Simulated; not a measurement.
Geometry relaxation of BN2H7O (part 1 of 2)

The run: geometry relaxation of BN2H7O. Method and program: RKS B3LYP/6-31G*.

The input holds or restrains some coordinates. It belongs to a series of runs on one base structure; here: pulled along the bonds that form and break, towards end B. Figures and captions count atoms from 1; the log counts them from 0 in places.

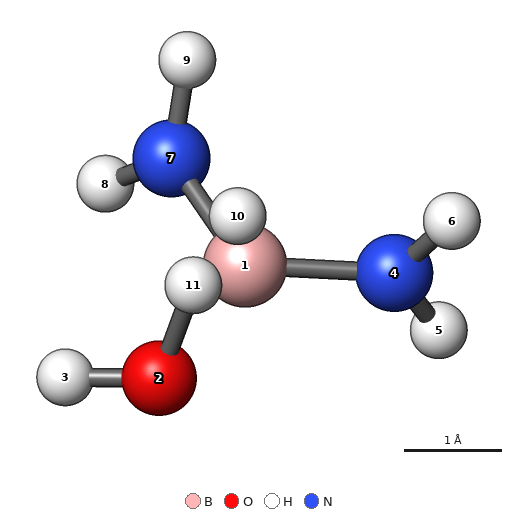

The starting structure (ball-and-stick view, seen at a tilt; atoms are numbered from 1 in the order of the input). Bond lengths as drawn: B–N 1.55 Å, H–N 1.06 Å and H–O 1.01 to 1.23 Å.

Input
```yaml
crystal:
  periodic: [false, false, false]
  atoms:
    - { symbol: B, position_ang: [0.0, 0.0, 0.0] }
    - { symbol: O, position_ang: [0.0, 0.0, 1.76] }
    - { symbol: H, position_ang: [-0.9095, -0.2814, 2.0971] }
    - { symbol: "N", position_ang: [1.3423, 0.0, -0.775] }
    - { symbol: H, position_ang: [1.8089, -0.9179, -1.0268] }
    - { symbol: H, position_ang: [1.7937, 0.9179, -1.0532] }
    - { symbol: "N", position_ang: [-1.3423, 0.0, -0.775] }
    - { symbol: H, position_ang: [-2.0112, -0.8164, -0.6764] }
    - { symbol: H, position_ang: [-1.5914, 0.8164, -1.4036] }
    - { symbol: H, position_ang: [0.0668, 1.4124, 0.4698] }
    - { symbol: H, position_ang: [0.0544, 1.1498, 1.3187] }
basis:
  gaussian: { orbitals: "6-31G*" }
hamiltonian:
  xc: b3lyp
relax:
  f_tol: 0.15
  max_steps: 25
  restrain:
    - { distance: [0, 9], at: 1.19, k: 30.0 }
    - { distance: [10, 1], at: 1.01, k: 30.0 }
    - { distance: [0, 1], at: 2.61, k: 30.0 }
    - { distance: [10, 9], at: 1.86, k: 30.0 }
output:
  orbitals: {}
```

Command:
```bash
dft run input.yaml --threads 1 --pin off --max-ram 2048MiB --backend cpu --events-out ev --progress --plain --runs-dir out
```

Log
```
The last accepted step is kept in [file] (removed where the run ends without a failure and the disk answers)
Engine: dft, aarch64-unknown-linux-gnu
Functional definition: B3LYP
  parameter a0 = 0.2
  parameter ax = 0.72
  parameter ac = 0.81
  exchange = (1 - a0 - ax)*slater_x + ax*b88_x + a0*exact_x
  correlation = (1 - ac)*vwn_rpa_c + ac*lyp_c
862 factors; integrals over basis functions are off by at most 6.5e-4 eV
mean field evaluation 1: about -5803.2412 eV, gradient 7.9e1 eV
mean field evaluation 2: about -5784.8705 eV, gradient 1.2e2 eV
mean field evaluation 4: about -5814.9164 eV, gradient 4.1e0 eV
mean field evaluation 8: about -5814.9718 eV, gradient 4.2e-1 eV
mean field evaluation 16: about -5814.9722 eV, gradient 5.9e-5 eV
mean field -5814.97218096 eV, -213.6962861204 hartree, gradient 5.9e-5 eV, S^2 0.000000; 0 other end points of the search recorded, 0 dependent functions left out
the calculation of the forces begins
reference -5814.97237529 eV, -213.6962932620 hartree; 17, 17 occupied and 57, 57 virtual orbitals, 862 factors
relax step   1: F+E_penalty+E_count = -5814.97218096 eV  Δ(F+E_penalty+E_count) = +0.000e0 eV  max|allowed force component| = 3.631e0 eV/Å  E_restraint = 27.08387916 eV  max|allowed force component, restraints' pulls added| = 3.247e1 eV/Å  Δτ_max = 0.0000 Å  (26 SCF iters, accepted)
  distance B 0 - H 9 = 1.4900 Å
  distance H 10 - O 1 = 1.2328 Å
  distance B 0 - O 1 = 1.7600 Å
  distance H 10 - H 9 = 0.8887 Å
these checks for a lower state are left out or cut short: starts, cluster_reference, orbital_swaps, neighbouring_geometries, increment
862 factors; integrals over basis functions are off by at most 5.3e-4 eV
mean field -5815.95113827 eV, -213.7322621381 hartree, gradient 6.4e-5 eV, S^2 0.000000; 0 other end points of the search recorded, 0 dependent functions left out
[... from here on the field's lines of each further geometry are left out, up to the last ...]
relax step   2: F+E_penalty+E_count = -5815.95113827 eV  Δ(F+E_penalty+E_count) = -9.790e-1 eV  max|allowed force component| = 4.182e0 eV/Å  E_restraint = 11.61334346 eV  max|allowed force component, restraints' pulls added| = 1.985e1 eV/Å  Δτ_max = 0.1949 Å  (30 SCF iters, accepted)
relax step   3: F+E_penalty+E_count = -5817.16580369 eV  Δ(F+E_penalty+E_count) = -1.215e0 eV  max|allowed force component| = 2.876e0 eV/Å  E_restraint = 2.63994747 eV  max|allowed force component, restraints' pulls added| = 9.466e0 eV/Å  Δτ_max = 0.1948 Å  (30 SCF iters, accepted)
relax step   4: F+E_penalty+E_count = -5817.82685119 eV  Δ(F+E_penalty+E_count) = -6.610e-1 eV  max|allowed force component| = 1.002e0 eV/Å  E_restraint = 0.06374498 eV  max|allowed force component, restraints' pulls added| = 2.349e0 eV/Å  Δτ_max = 0.1944 Å  (27 SCF iters, accepted)
relax step   5: F+E_penalty+E_count = -5818.35924036 eV  Δ(F+E_penalty+E_count) = -5.324e-1 eV  max|allowed force component| = 1.197e0 eV/Å  E_restraint = 0.02658600 eV  max|allowed force component, restraints' pulls added| = 1.197e0 eV/Å  Δτ_max = 0.1948 Å  (28 SCF iters, accepted)
relax step   6: F+E_penalty+E_count = -5818.71192387 eV  Δ(F+E_penalty+E_count) = -3.527e-1 eV  max|allowed force component| = 1.020e0 eV/Å  E_restraint = 0.02029836 eV  max|allowed force component, restraints' pulls added| = 1.020e0 eV/Å  Δτ_max = 0.1932 Å  (27 SCF iters, accepted)
relax step   7: F+E_penalty+E_count = -5818.92922511 eV  Δ(F+E_penalty+E_count) = -2.173e-1 eV  max|allowed force component| = 9.962e-1 eV/Å  E_restraint = 0.01490938 eV  max|allowed force component, restraints' pulls added| = 9.962e-1 eV/Å  Δτ_max = 0.1948 Å  (27 SCF iters, accepted)
relax step   8: F+E_penalty+E_count = -5819.04579182 eV  Δ(F+E_penalty+E_count) = -1.166e-1 eV  max|allowed force component| = 1.024e0 eV/Å  E_restraint = 0.01598897 eV  max|allowed force component, restraints' pulls added| = 1.024e0 eV/Å  Δτ_max = 0.1950 Å  (28 SCF iters, accepted)
relax step   9: F+E_penalty+E_count = -5819.10145358 eV  Δ(F+E_penalty+E_count) = -5.566e-2 eV  max|allowed force component| = 8.369e-1 eV/Å  E_restraint = 0.01527578 eV  max|allowed force component, restraints' pulls added| = 8.369e-1 eV/Å  Δτ_max = 0.1915 Å  (27 SCF iters, accepted)
relax step  10: F+E_penalty+E_count = -5819.10908694 eV  Δ(F+E_penalty+E_count) = -7.633e-3 eV  max|allowed force component| = 7.293e-1 eV/Å  E_restraint = 0.01243923 eV  max|allowed force component, restraints' pulls added| = 7.612e-1 eV/Å  Δτ_max = 0.1655 Å  (26 SCF iters, accepted)
relax step  11: F+E_penalty+E_count = -5819.08250150 eV  Δ(F+E_penalty+E_count) = +2.659e-2 eV  max|allowed force component| = 9.178e-1 eV/Å  E_restraint = 0.01260416 eV  max|allowed force component, restraints' pulls added| = 7.451e-1 eV/Å  Δτ_max = 0.2000 Å  (28 SCF iters, rejected (line search))
relax step  12: F+E_penalty+E_count = -5819.13926084 eV  Δ(F+E_penalty+E_count) = -3.017e-2 eV  max|allowed force component| = 7.488e-1 eV/Å  E_restraint = 0.01357157 eV  max|allowed force component, restraints' pulls added| = 1.885e-1 eV/Å  Δτ_max = 0.0729 Å  (28 SCF iters, accepted)
the calculation of the forces begins
reference -5819.14220287 eV, -213.8495315991 hartree; 17, 17 occupied and 57, 57 virtual orbitals, 862 factors
relax step  13: F+E_penalty+E_count = -5819.14200602 eV  Δ(F+E_penalty+E_count) = -2.745e-3 eV  max|allowed force component| = 7.451e-1 eV/Å  E_restraint = 0.01420984 eV  max|allowed force component, restraints' pulls added| = 3.581e-2 eV/Å  Δτ_max = 0.0343 Å  (23 SCF iters, accepted)
```

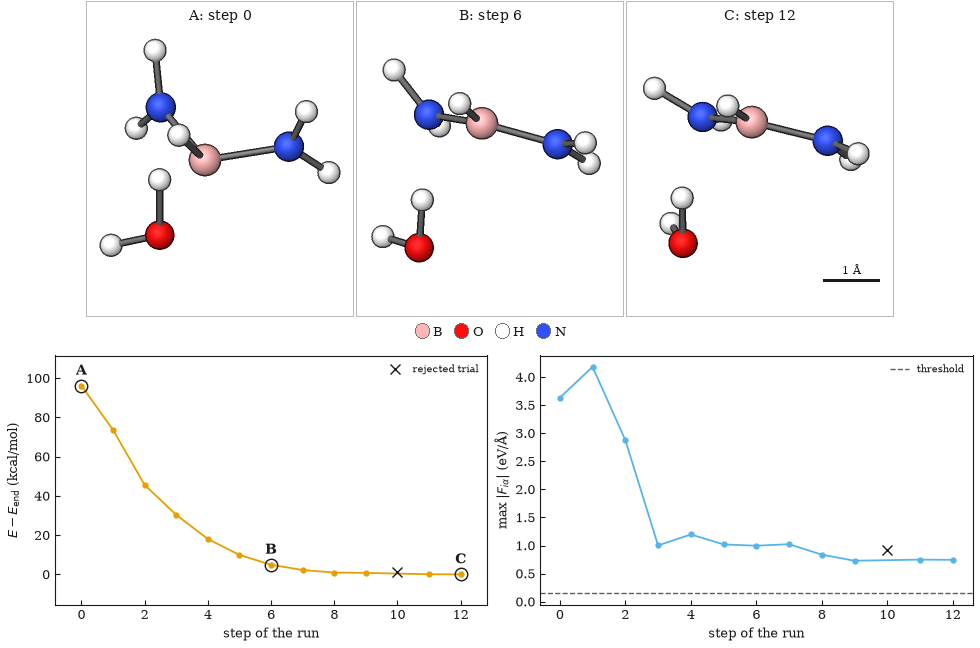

Frames of the restrained relaxation (ball-and-stick view, seen at a tilt) above the curves, on which the letters mark them (the first geometry is step 0 here and step 1 in the log).

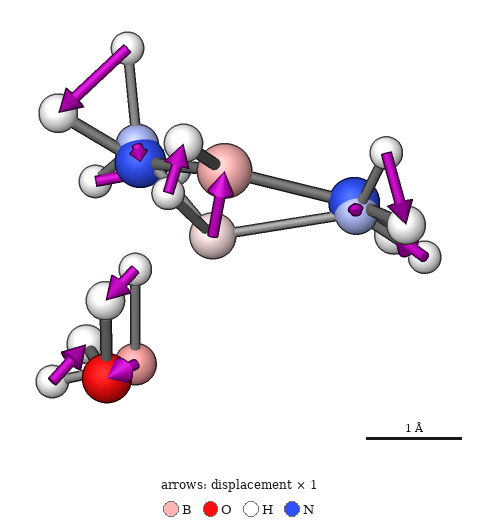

Start (faint) and end (solid) with the displacements as pink arrows, at true length (ball-and-stick view, seen at a tilt). The two geometries are laid on each other by the best rigid fit. The energy falls by 96.2 kcal/mol in 12 geometry steps. The largest force component goes from 3.6 to 0.75 eV/Å. The line search rejected the trial step at point 10 (counted from 0) and went back. The largest move after the best rigid fit is that of H9, 1.00 Å. By element the largest moves are H 1.00 Å, B 0.74 Å, O 0.43 Å, N 0.19 Å. Distances before and after: B1–H10 1.490 → 1.195 Å, O2–H11 1.233 → 0.985 Å, B1–N4 1.550 → 1.410 Å, B1–N7 1.550 → 1.431 Å. Among the angles that change: N4–B1–H10 96.8° → 118.9°, N7–B1–H10 101.3° → 117.7°, H3–O2–H11 114.8° → 101.4°. (Atoms are counted from 1 in the order of the input.)

```
  distance B 0 - H 9 = 1.1948 Å
  distance H 10 - O 1 = 0.9850 Å
  distance B 0 - O 1 = 2.6258 Å
  distance H 10 - H 9 = 1.8668 Å
862 factors; integrals over basis functions are off by at most 3.7e-4 eV
mean field -5819.14200602 eV, -213.8495243650 hartree, gradient 8.9e-5 eV, S^2 0.000000; 1 other end points of the search recorded, 0 dependent functions left out
the calculation of the forces begins
reference -5819.14220287 eV, -213.8495315991 hartree; 17, 17 occupied and 57, 57 virtual orbitals, 862 factors
Total energy: -5819.14220287 eV, -213.8495315991 hartree
Atom 0 at     0.045793     0.576631    -0.466526 Å, force     0.034140    -0.052974    -0.487701 eV/Å
Atom 1 at    -0.104608     0.212032     2.129528 Å, force    -0.015438     0.626688     0.180850 eV/Å
Atom 2 at    -0.771324    -0.221437     1.570754 Å, force     0.000363    -0.012474    -0.005380 eV/Å
Atom 3 at     1.254077    -0.019469    -0.883824 Å, force    -0.002339     0.019148    -0.010035 eV/Å
Atom 4 at     1.322883    -0.981331    -1.186404 Å, force    -0.003560    -0.023235     0.000707 eV/Å
Atom 5 at     2.143776     0.361810    -0.598955 Å, force    -0.007373     0.003145    -0.007284 eV/Å
Atom 6 at    -1.231959    -0.048643    -0.618189 Å, force    -0.005523    -0.005463    -0.024636 eV/Å
Atom 7 at    -1.350713    -0.905179    -1.143618 Å, force    -0.004080    -0.020795     0.008842 eV/Å
Atom 8 at    -2.078953     0.500501    -0.588574 Å, force     0.003666     0.008724    -0.008883 eV/Å
Atom 9 at     0.071297     1.686593    -0.024976 Å, force     0.027516     0.202384    -0.133140 eV/Å
Atom 10 at    -0.088569     1.119293     1.746382 Å, force    -0.027370    -0.745149     0.486658 eV/Å
Dipole moment:    -0.182213    -0.120825    -0.528222 e Å
```

Trajectory as extended XYZ (Å, eV, eV/Å), 13 frames, from step=1 to step=13
```
11
Properties=species:S:1:pos:R:3:forces:R:3 step=1 energy=-5814.97218
B     0.0000    0.0000    0.0000    0.2773   3.6309  -1.8866
O     0.0000    0.0000    1.7600   -1.3749  -3.1035   0.3247
H    -0.9095   -0.2814    2.0971    1.3454   0.5122  -0.5201
N     1.3423    0.0000   -0.7750   -0.8614  -0.8512   1.1324
H     1.8089   -0.9179   -1.0268   -0.6100   1.9816   0.1247
H     1.7937    0.9179   -1.0532   -0.5727  -2.0520   0.7395
N    -1.3423    0.0000   -0.7750    0.5375  -1.2932   1.6160
H    -2.0112   -0.8164   -0.6764    0.8247   1.8644  -0.4671
H    -1.5914    0.8164   -1.4036    0.4733  -1.8963   1.1090
H     0.0668    1.4124    0.4698    0.2334   1.6075  -1.7973
H     0.0544    1.1498    1.3187   -0.2726  -0.4005  -0.3750
11
Properties=species:S:1:pos:R:3:forces:R:3 step=2 energy=-5815.95114
B     0.0043    0.0930   -0.1216    0.7104   4.1819  -1.6899
O     0.0033   -0.0024    1.9001    0.0843   1.0659  -1.1527
H    -0.9153   -0.2840    2.1036    0.2815   0.6998  -0.0756
N     1.3460   -0.0018   -0.7755   -0.7280  -1.0430   0.7831
H     1.8036   -0.9040   -1.0263   -0.3851   1.3783  -0.1222
H     1.7936    0.8997   -1.0479   -0.2109  -1.5619   0.6367
N    -1.3453   -0.0039   -0.7731    0.1515  -1.2331   1.1160
H    -2.0050   -0.8039   -0.6779    0.6732   1.1903  -0.5758
H    -1.5914    0.7977   -1.3963    0.1044  -1.3746   0.9660
H     0.0693    1.4204    0.2750   -0.0173  -0.3997  -0.5971
H     0.0487    1.0699    1.4755   -0.6640  -2.9036   0.7115
11
Properties=species:S:1:pos:R:3:forces:R:3 step=3 energy=-5817.16580
B     0.0140    0.2047   -0.2747    0.3896   2.8763  -1.0222
O     0.0135    0.0255    2.0235    0.0276   0.7587  -0.4257
H    -0.9168   -0.2691    2.1046    0.2995   0.6759  -0.1049
N     1.3478   -0.0111   -0.7755   -0.3016  -0.7022   0.2596
H     1.7995   -0.8944   -1.0299   -0.1986   0.6869  -0.3076
H     1.7952    0.8795   -1.0401    0.1944  -1.1986   0.5325
N    -1.3491   -0.0129   -0.7705    0.1109  -0.6507   0.5538
H    -1.9966   -0.7982   -0.6853    0.4587   0.4211  -0.5902
H    -1.5963    0.7813   -1.3838   -0.3576  -0.9490   0.7626
H     0.0679    1.4006    0.1225   -0.0993  -0.0808  -0.4625
H     0.0327    0.9748    1.6447   -0.5236  -1.8376   0.8045
```

Run time: the B3LYP/6-31G* relaxation behind this (11 atoms in its input) took 35 s on one thread of Arm Neoverse V2, with a peak memory of 0.16 GiB. The host was shared, so the time is rough. The program was a development build.
